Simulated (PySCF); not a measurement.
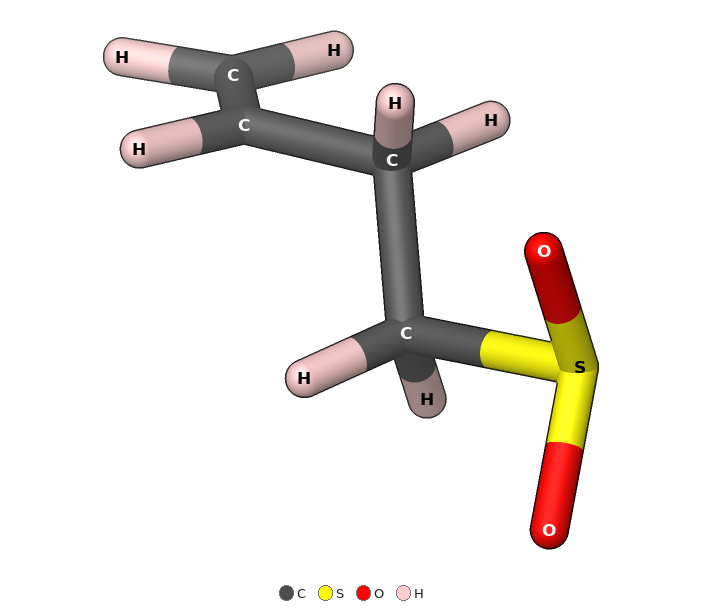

Stick drawing of a structure. Every bond is drawn as one stick, whatever its order.

The species has charge −1 and is a spin singlet. The computed structure is the end point of a GFN2-xTB optimisation. No frequency run is at hand to confirm it as a minimum.

Which formula does it have?

Answer. C₄H₇O₂S⁻, 14 atoms: 4 carbon, 7 hydrogen, 2 oxygen and 1 sulfur.

Which point group does it belong to?

Answer. C1.

Count the bonded pairs by element.

Answer. 7 C–H, 3 C–C, 2 O–S, 1 C–S.

Name some functional groups or characteristic bonds that it holds.

Answer. Among them: alkene.

Describe its rings.

Answer. It has no ring.

More results for the same structure follow; atom numbers are the same in all pictures, views and colours differ.

## Geometry

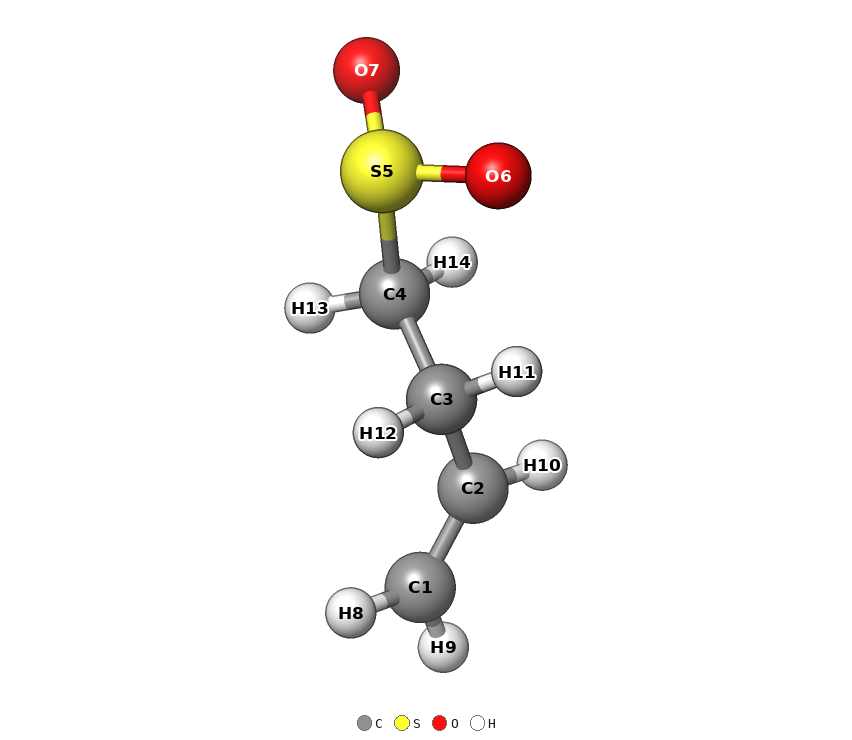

Numbered structure. No frequency run is at hand to confirm it as a minimum.

Describe the coordination of atom 2.

Answer. C2 has 3 neighbours (C1 at 1.32, C3 at 1.49, H10 at 1.08 Å); the arrangement is trigonal planar.

Describe the coordination of atom 1.

Answer. C1 has 3 neighbours (C2 at 1.32, H8 at 1.08, H9 at 1.08 Å); the arrangement is trigonal planar.

Describe the coordination of atom 4.

Answer. C4 has 4 neighbours (C3 at 1.52, S5 at 1.95, H13 at 1.09, H14 at 1.09 Å); the arrangement is tetrahedral.

Describe the coordination of atom 5.

Answer. S5 has 3 neighbours (C4 at 1.95, O6 at 1.49, O7 at 1.49 Å); the arrangement is trigonal pyramidal.

What is the dihedral angle C3–C4–S5–O7?

Answer. 165° in size, that is anti.

## NMR shielding

The questions are on isotropic NMR shieldings of the O atoms. No frequency run is at hand to confirm it as a minimum. Level of theory: GIAO PBE0/pcSseg-1 NMR shielding, non-relativistic, gas phase (PySCF 2.14.0).

List the isotropic NMR shieldings of the O atoms.

| atom | σ (ppm) |
| --- | --- |
| O6 | 119.0 |
| O7 | 113.8 |

## Electronic properties

No frequency run is at hand to confirm it as a minimum. Level of theory: PBE0/def2-SVPD, gas phase (PySCF 2.14.0).

Give the HOMO energy (Kohn–Sham orbital) at this level.

Answer. −0.81 eV.

What is the mean static polarisability?

Answer. 98.0 bohr³.

## Charges

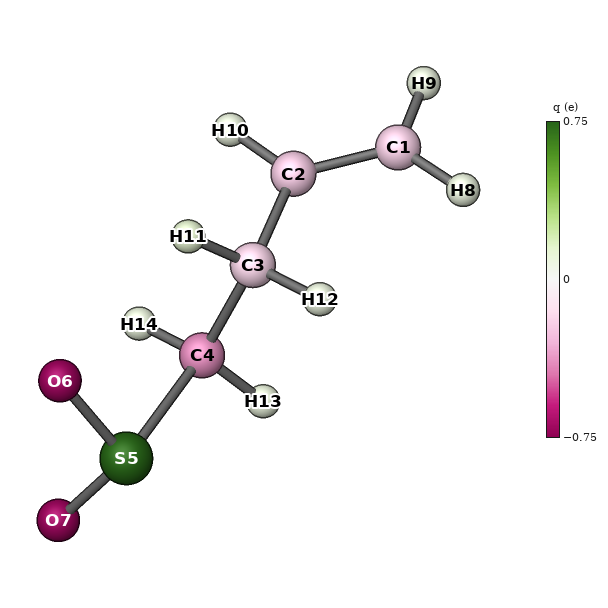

Atoms are coloured by their Mulliken charges. No frequency run is at hand to confirm it as a minimum. Properties computed with PBE0/pcSseg-1, gas phase (PySCF 2.14.0).

List the Mulliken charges.

| atom | value (e) |
| --- | --- |
| C1 | −0.20 |
| C2 | −0.21 |
| C3 | −0.18 |
| C4 | −0.39 |
| S5 | 0.73 |
| O6 | −0.70 |
| O7 | −0.71 |
| H8 | 0.08 |
| H9 | 0.08 |
| H10 | 0.09 |
| H11 | 0.14 |
| H12 | 0.09 |
| H13 | 0.09 |
| H14 | 0.09 |

Mulliken values depend strongly on the basis set and can even reverse the polarity of a bond.

Wall-clock times with 14 atoms in the input: PBE0/pcSseg-1 NMR shielding, 30 s; TDDFT PBE0/def2-SVPD, 39 s. They ran on one thread of Intel Xeon at 2.7 GHz. This isn't a like-for-like benchmark. The hosts were shared with other jobs, which can slow a run.
